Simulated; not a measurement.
LaAg$_{2}$Si$_{2}$: single-point calculation

- system: LaAg$_{2}$Si$_{2}$ (I4/mmm, 5 atoms in the cell)
- method: DFT PBEsol, scalar-relativistic, plane waves, PAW, no spin polarisation

The structure was built on a prototype by a generator; it need not be a known phase. Figures and captions count atoms from 1; the log counts them from 0 in places.

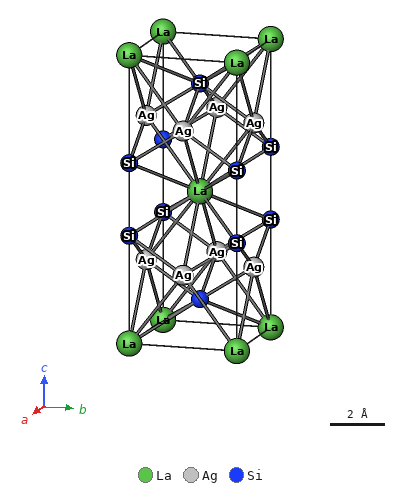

**Figure 1.** The structure as given in the input (ball-and-stick view of the cell 2 times as large as that of the calculation, set on its symmetry axes, seen slightly off an axis). An atom can appear more than once, as a periodic image.

### Input file
```yaml
crystal:
  lattice:
    - [-2.11510254, 2.11510254, 5.53905567]
    - [2.11510254, -2.11510254, 5.53905567]
    - [2.11510254, 2.11510254, -5.53905567]
  atoms:
    - { symbol: La, position: [0.0, 0.0, 0.0] }
    - { symbol: Ag, position: [0.75, 0.25, 0.5] }
    - { symbol: Ag, position: [0.25, 0.75, 0.5] }
    - { symbol: Si, position: [0.374, 0.374, 0.0] }
    - { symbol: Si, position: [0.626, 0.626, 0.0] }
basis:
  ecutwfc: 420
kpoints:
  mp_grid: { grid: [6, 6, 6] }
hamiltonian:
  xc: pbesol
scf:
  occupations: { method: gaussian, width: 0.1 }
output:
  forces: true
  stress: true
  eigenvalues: true
```

Launched with:
```bash
dft run input.yaml --threads 8 --pin off --max-ram 14336MiB --backend cpu --events-out ev --progress --plain --runs-dir out
```

### Output
```
basis.fft_grid_basis auto: the FFT boxes are laid along the combinations [[1, 0, 1], [0, 1, 1], [0, 0, 1]] of the cell's own vectors, 4.230, 4.230 and 6.295 Å long. The dense box has 30×30×45 points. Along the cell's own vectors, as sized, it would have 45×45×45, 2.25 times as many. Of the 16 symmetry operations that the crystal satisfies within crystal.symmetry.tolerance (time reversal apart; of a slab, those that keep its plane) the dense box along the cell's own vectors carries 16, and the one as laid loses 12 of those. basis.fft_grid_basis: typed keeps the cell's own vectors: state it where this run's energies or levels are differenced outside the engine with another run's, or held beside a run that keeps those vectors.
Engine: dft, aarch64-unknown-linux-gnu
Pseudopotentials: kind: paw
Pseudopotential: La, paw, valence charge 11, recommended cutoff 420 eV (normal), La.paw
Pseudopotential: Ag, paw, valence charge 19, recommended cutoff 420 eV (normal), Ag.paw
Pseudopotential: Si, paw, valence charge 4, recommended cutoff 420 eV (normal), Si.paw
Functional definition: PBEsol
  exchange = pbesol_x
  correlation = pbesol_c
Crystal: 5 atoms, lattice volume = 99.119 Å³
Basis set: ecut = 420 eV, 1951 PW (Γ), FFT grids on a1+a3, a2+a3, a3, exchange–correlation on 60×60×90 points (8 copies of the dense FFT grid, shifted against one another)
Bands: 35, of which v1, the nominal top of the filled ones, is band 29 counted from 1 (28 counted from 0)
Symmetry: 16 space group operations
Space group: I4/mmm (ITA 139), of the structure as read, at distance tolerance 4.6e-5 Å
k-points: 30 of 216
Non-local potential: La, projectors of the file, l = 0: 3, l = 1: 2, l = 2: 2, l = 3: 3
Non-local potential: Ag, projectors of the file, l = 0: 3, l = 1: 2, l = 2: 2, l = 3: 1
Non-local potential: Si, projectors of the file, l = 0: 2, l = 1: 2, l = 2: 2
PAW form: soft (Blöchl's): semilocal exchange-correlation on the pseudo side does not see the compensation charge
PAW frozen core: La, regenerated for the run's functional, and the local potential with it (the file was generated under x = pbe(κ = 0.804, μ = 0.2195149727645171), c = pbe(β = 0.06672455060314922))
PAW frozen core: Ag, regenerated for the run's functional, and the local potential with it (the file was generated under x = pbe(κ = 0.804, μ = 0.2195149727645171), c = pbe(β = 0.06672455060314922))
PAW frozen core: Si, regenerated for the run's functional, and the local potential with it (the file was generated under x = pbe(κ = 0.804, μ = 0.2195149727645171), c = pbe(β = 0.06672455060314922))
PAW one-centre angular grid: La, 590 points (default); XC on 64 Gauss nodes
PAW one-centre angular grid: Ag, 590 points (default); XC on 64 Gauss nodes
PAW one-centre angular grid: Si, 110 points (default); XC on 64 Gauss nodes
Initial density: superposition of atomic densities (neutral atoms: chi_scale 0, normalization atom), corrected by the library's trained network
Initial wavefunctions: pseudopotential atomic-orbital guess
Functional: x = pbesol(κ = 0.804, μ = 0.12345679012345678), c = pbesol(β = 0.046)
SCF iter   1: F=—  HF=-22450.955542 eV  |F-HF|=—  |Δ(HF+E_count)|=         —  Δρ=5.71e-3  dr2=3.47e-2  ethr=1.77e-3  ⟨swp⟩=6.0  Hψ=4014  notcnv=0
preconditioner: auto → Resta (q_TF=auto, 2.488 Å⁻¹)  ε∞=8.8  [insulator: Δε(μ)=0.158 eV  Ē_g=8.314 eV  σ=0.100 eV  W_gap=0.73  n_scr=32 (ndim 8)  ℏωp=23.3 eV  f_vac=0.000  D(μ)=0.85/eV (n_scr^D=2)  ε∞_Penn≈8.8]
SCF iter   2: F=—  HF=-22450.948711 eV  |F-HF|=—  |Δ(HF+E_count)|=   6.83e-3  Δρ=1.80e-3  dr2=5.38e-3  ethr=6.09e-5  ⟨swp⟩=2.4  Hψ=1967  notcnv=0  defer=4
SCF iter   3: F=—  HF=-22450.947659 eV  |F-HF|=—  |Δ(HF+E_count)|=   1.05e-3  Δρ=9.58e-4  dr2=1.46e-3  ethr=9.44e-6  ⟨swp⟩=2.0  Hψ=1184  notcnv=0  defer=1
automatic band count: iteration 3 solves 34 bands in place of 35: the levels show a gap, and the empty bands left out lie too high to hold charge; the band table lists the bands solved (type scf.n_extra_bands for more)
SCF iter   4: F=—  HF=-22450.947277 eV  |F-HF|=—  |Δ(HF+E_count)|=   3.82e-4  Δρ=1.25e-4  dr2=1.40e-5  ethr=2.56e-6  ⟨swp⟩=2.0  Hψ=1579  notcnv=0  defer=1
SCF iter   5: F=—  HF=-22450.947257 eV  |F-HF|=—  |Δ(HF+E_count)|=   2.00e-5  Δρ=4.58e-5  dr2=2.18e-6  ethr=2.45e-8  ⟨swp⟩=2.0  Hψ=1783  notcnv=0  defer=1
SCF iter   6: F=-22450.947257 eV  HF=-22450.947257 eV  |F-HF|=3.68e-9  |Δ(HF+E_count)|=   3.68e-7  Δρ=6.86e-6  dr2=4.29e-8  ethr=1.75e-10  ⟨swp⟩=8.2  Hψ=5507  notcnv=0
SCF 1 converged in 6 iterations: F = -22450.947257 eV  dr2 = 4.29e-8
  greatest PAW one-centre occupation: 1.001 electrons in one spin orbital (limit 2), on the Ag atom at site 2 (counted from 0), in its partial waves of l = 0
```

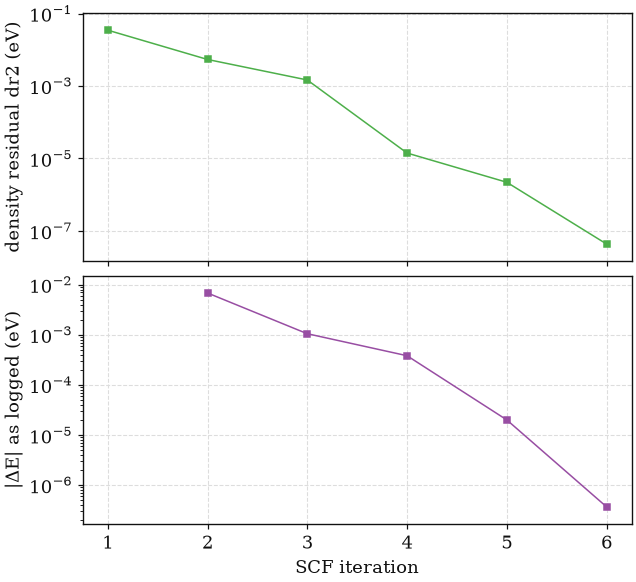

**Figure 2.** Convergence of the self-consistent field: density residual dr2 and size of the energy change against the SCF iteration. The residual falls at every step.

```
SCF converged after 6 iterations
Free energy (F): -22450.947257 eV
Harris-Foulkes:  -22450.947257 eV  (|F-HF|=3.68e-9)
Internal energy: -22450.942964 eV  (E = F + TS)
E sigma→0 (E₀):  -22450.945111 eV
Entropy (-TS):   -0.004292 eV (-0.858 meV/atom)
Fermi energy:    13.084832 eV
--- Per-component energies (eV) ---
  E_band       = -626.732720
  E_kinetic    = 1325.667818
  E_local      = -7181.482539  (includes V_loc(G=0)·N_el)
  E_nonlocal   = 307.868346
  E_hartree    = 3259.770081
  E_xc         = -617.611522
  E_vxc        = -713.083918  (∫ρ·V_xc dr)
  E_paw        = -13991.046891  (= ΣΔE_a)
  E_vpaw       = -885.245362  (= ΣTr[D̂ρ^β])
  E_aug_tail   = 0.000576  (compensation charges beyond the density's cutoff)
  E_ewald      = -5554.986942
  E_core_change = 0.878109  (= ΣΔE_core)
  E_smearing   = -0.004292  (= −TS)
  E_closure    = -0.000000  (closes the sum)
  Σ components = -22450.947257   (vs F -22450.947257, Δ=0.00e0)
--- Forces (eV/Å), atoms counted from 1 ---
  atom   1  La     0.00000000     0.00000000     0.00000000
  atom   2  Ag     0.00000000     0.00000000    -0.00000000
  atom   3  Ag    -0.00000000    -0.00000000     0.00000000
  atom   4  Si     0.00000000     0.00000000     1.69903180
  atom   5  Si    -0.00000000     0.00000000    -1.69903180
  max |Σ_I F_I| component: 2.22e-16 eV/Å
--- Stress (GPa, compression-positive) ---
        1.243884      -0.000000       0.000000
       -0.000000       1.243884      -0.000000
        0.000000      -0.000000      -7.372881
  P = ⅓ Tr σ = -1.6284 GPa (-16.284 kbar)
--- Band table (eV; the first three rows and the last of 30) ---
  k-point 0: bands = ["-79.7955", "-79.7887", "-43.3086", "-43.3086", "-43.2737", "-43.2635", "-43.2557", "-43.2557", "-19.4644", "-3.2833", "-3.0480", "-3.0480", "2.9053", "4.7425", "6.4392", "6.6239", "6.8762", "6.8762", "7.9410", "7.9410", "8.1479", "8.4397", "8.6754", "9.1753", "9.4660", "11.4041", "11.4041", "12.5153", "13.9080", "13.9080", "14.6017", "15.1106", "15.1219", "15.2171"]
  k-point 1: bands = ["-79.7947", "-79.7895", "-43.3100", "-43.2942", "-43.2724", "-43.2704", "-43.2648", "-43.2545", "-19.4558", "-3.2616", "-3.1464", "-3.1142", "3.3656", "4.8585", "6.5255", "6.8358", "6.9798", "7.1108", "7.4379", "7.9188", "8.0268", "8.2308", "8.4409", "9.0241", "9.4839", "10.9488", "11.5506", "12.2040", "12.5262", "14.5708", "15.0486", "15.0768", "15.1468", "15.1561"]
  k-point 2: bands = ["-79.7930", "-79.7913", "-43.3128", "-43.2996", "-43.2698", "-43.2673", "-43.2654", "-43.2522", "-19.4390", "-3.2802", "-3.2433", "-3.2221", "4.0808", "5.0534", "6.4146", "6.9965", "7.2567", "7.2674", "7.5713", "7.7713", "7.7795", "7.9594", "8.1473", "9.0569", "9.1332", "10.6246", "11.1172", "11.8138", "12.0476", "14.5677", "14.8038", "15.0223", "15.0941", "15.1866"]
  k-point 29: bands = ["-79.7955", "-79.7887", "-43.3086", "-43.3086", "-43.2737", "-43.2635", "-43.2557", "-43.2557", "-19.4636", "-3.3388", "-3.0447", "-3.0447", "3.8245", "3.9419", "6.5612", "6.6286", "6.7727", "6.7727", "7.2676", "7.9125", "7.9125", "8.0083", "8.4404", "9.1753", "11.7573", "11.7573", "12.2933", "12.8059", "13.9195", "14.7202", "14.8437", "14.8437", "14.9179", "14.9179"]
```

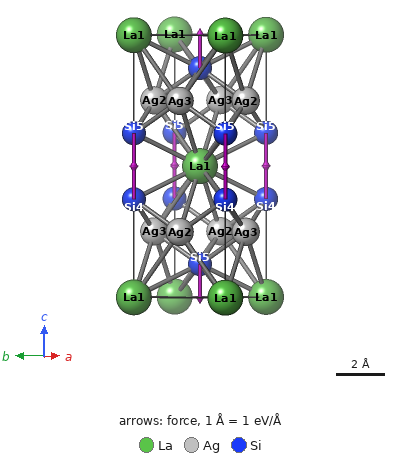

**Figure 3.** Forces on the atoms as pink arrows (ball-and-stick view of the cell 2 times as large as that of the calculation, set on its symmetry axes, seen at an oblique angle; atoms are numbered from 1 in the order of the input). The largest act on Si4, Si5 (1.70 eV/Å). The geometry is not a stationary point of this energy.

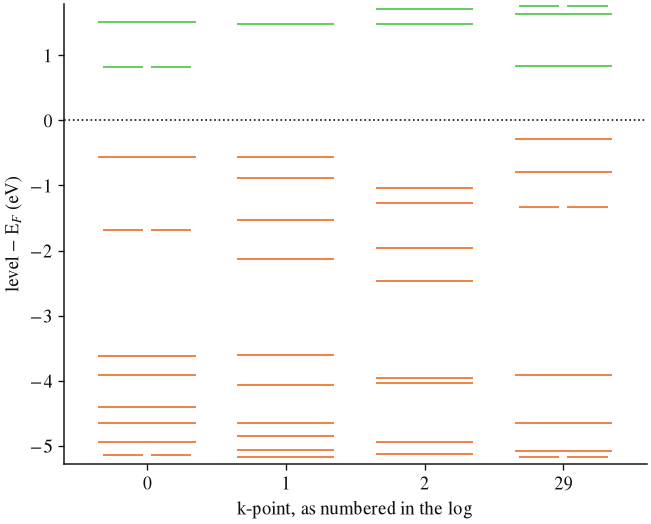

**Figure 4.** Kohn–Sham levels near the Fermi level (dotted) at the few k-points that the log prints; levels within 0.02 eV of each other stand side by side. The system is metallic on the full mesh.

### Results in brief

```json
{"quantity": "outcome", "value": "converged"}
{"quantity": "space group (tolerance 0.01 Å)", "value": "I4/mmm (139)"}
{"quantity": "electrons treated", "value": "57"}
{"quantity": "free energy", "value": "−22450.9473 eV"}
{"quantity": "Fermi energy", "value": "13.085 eV"}
{"quantity": "gap on the k-point mesh", "value": "none (metallic)"}
{"quantity": "pressure", "value": "−1.63 GPa"}
{"quantity": "largest force (length of the vector)", "value": "1.699 eV/Å"}
{"quantity": "hardware", "value": "8 threads of Arm Neoverse V1, 24 GiB of memory available, shared host"}
{"quantity": "wall time", "value": "1.4 s (CPU time 7.8 s)"}
{"quantity": "peak memory", "value": "0.55 GiB"}
```
